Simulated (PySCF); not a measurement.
# [S4]2− ([S4]2-) at B3LYP/STO-3G

What is the vertical singlet–triplet gap of [S4]2− ([S4]2-) at B3LYP/STO-3G? 

The calculation is run with PySCF 2.14.0.

11 further runs of the same task are left out: 2 that didn't finish, 9 set aside as unsound or not needed.

### 1 The structure to begin with

The species is [S4]2− (4 atoms), meant as a singlet with charge -2. The coordinates come from a GFN2-xTB relaxation.

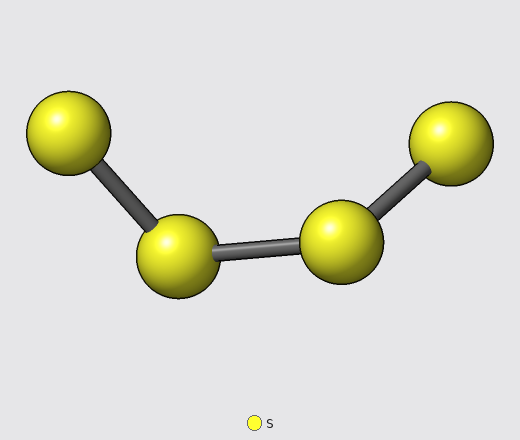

The structure, seen from a chosen angle (sulfur yellow).

### 2 The energy at B3LYP/STO-3G

File input.py:

```python
from pyscf import gto, dft

system = gto.Mole()
system.atom = [
    ('S', (-1.447470, 0.791440, 1.641580)),
    ('S', (0.409070, 0.724090, 0.917360)),
    ('S', (0.447450, 0.225710, -1.132780)),
    ('S', (0.590950, -1.741240, -1.426160)),
]
system.charge = -2
system.spin = 0
system.basis = 'sto-3g'
system.max_memory = 1860
system.verbose = 3
system.build()

ks = dft.RKS(system, xc='b3lyp')
ks.grids.level = 5
ks.conv_tol = 1e-10
ks.kernel()
if not ks.converged:
    ks = ks.newton().run(ks.mo_coeff, ks.mo_occ)

energy = ks.e_tot
print('Final energy', energy)
```

The run is started by

```
OMP_NUM_THREADS=1 python input.py
```

Log:

```text
converged SCF energy = -1574.62169272174
Final energy -1574.621692721738
```

Run time: 3.9 s. Hardware: 1 thread of Intel Xeon Platinum 8375C at 2.90GHz (Ice Lake), shared host; peak memory 0.27 GiB.

### 3 The triplet at the same level

File job.py:

```python
from pyscf import gto, dft

molecule = gto.M(
    atom='''
S     -2.735322     1.495605     3.102137
S      0.773030     1.368332     1.733559
S      0.845558     0.426530    -2.140644
S      1.116734    -3.290467    -2.695052
''',
    verbose=4,
    basis='sto-3g',
    spin=2,
    max_memory=1860,
    unit='bohr',
    charge=-2,
)

calc0 = dft.UKS(molecule, xc='b3lyp')
calc0.conv_tol = 1e-10
calc0.grids.level = 5
calc0.kernel()
if not calc0.converged:
    calc0 = calc0.newton().run(calc0.mo_coeff, calc0.mo_occ)

e_tot = calc0.e_tot
print('E(%s) = %.9f' % ('B3LYP', e_tot))
```

The run is started by

```
OMP_NUM_THREADS=1 python job.py
```

Log:

```text
PySCF version 2.14.0

[INPUT] num. atoms = 4
[INPUT] num. electrons = 66
[INPUT] charge = -2
[INPUT] spin (= nelec alpha-beta = 2S) = 2
[INPUT] symmetry False subgroup None
[INPUT] Mole.unit = bohr
[INPUT] Symbol           X                Y                Z      unit          X                Y                Z       unit  Magmom
[INPUT]  1 S     -1.447470066928   0.791440082538   1.641580205552 AA   -2.735322000000   1.495605000000   3.102137000000 Bohr   0.0
[INPUT]  2 S      0.409069859357   0.724090111373   0.917359916585 AA    0.773030000000   1.368332000000   1.733559000000 Bohr   0.0
[INPUT]  3 S      0.447450024111   0.225709955774  -1.132780021493 AA    0.845558000000   0.426530000000  -2.140644000000 Bohr   0.0
[INPUT]  4 S      0.590950183460  -1.741240149684  -1.426160100644 AA    1.116734000000  -3.290467000000  -2.695052000000 Bohr   0.0

[... 40 lines left out ...]
[... the frontier-level lines of each cycle are left out ...]
[... 1 line left out ...]
[... 5 lines left out ...]
[... 5 lines left out ...]
[... 5 lines left out ...]
[... 5 lines left out ...]
[... 5 lines left out ...]
[... 5 lines left out ...]
[... 5 lines left out ...]

cycle= 8 E= -1574.49746492995  delta_E= -9.53e-08  |g|= 2.97e-05  |ddm|= 0.00135


cycle= 9 E= -1574.49746493197  delta_E= -2.03e-09  |g|= 4.1e-06  |ddm|= 0.00022


cycle= 10 E= -1574.49746493203  delta_E= -5.5e-11  |g|= 5.51e-07  |ddm|= 3.62e-05


Extra cycle  E= -1574.49746493203  delta_E= 9.09e-13  |g|= 5.35e-07  |ddm|= 5.64e-06
converged SCF energy = -1574.49746493203  <S^2> = 2.0025773  2S+1 = 3.0017177
E(B3LYP) = -1574.497464932
```

It took 7.5 s on 1 thread of Intel Xeon Platinum 8375C at 2.90GHz (Ice Lake), shared host; peak memory 0.28 GiB.

### 4 Summary of results

At B3LYP/STO-3G:

| quantity | value |
| --- | --- |
| singlet: total energy | -1574.62169 Eh |
| singlet: HOMO energy | 12.16 eV |
| singlet: LUMO energy | 16.80 eV |
| singlet: HOMO–LUMO gap (to an unbound level, set by the basis) | 4.65 eV |
| triplet: total energy | -1574.49746 Eh |
| triplet: HOMO energy (highest over α and β) | 15.79 eV |
| triplet: ⟨S²⟩ | 2.003 |
| vertical energy of the triplet above the singlet | 3.380 eV |

**Reading.** At this shape the triplet lies 3.38 eV (326 kJ/mol) above the singlet. In a minimal basis such a difference can be off by several eV, whatever the method. Mulliken charges (singlet) run from -0.70 on S1 to -0.30 on S2. The HOMO (singlet) lies at positive energy, 12.16 eV; only total energies tell whether the electron is bound. The HOMO (triplet) lies at positive energy, 15.79 eV; only total energies tell whether the electron is bound.
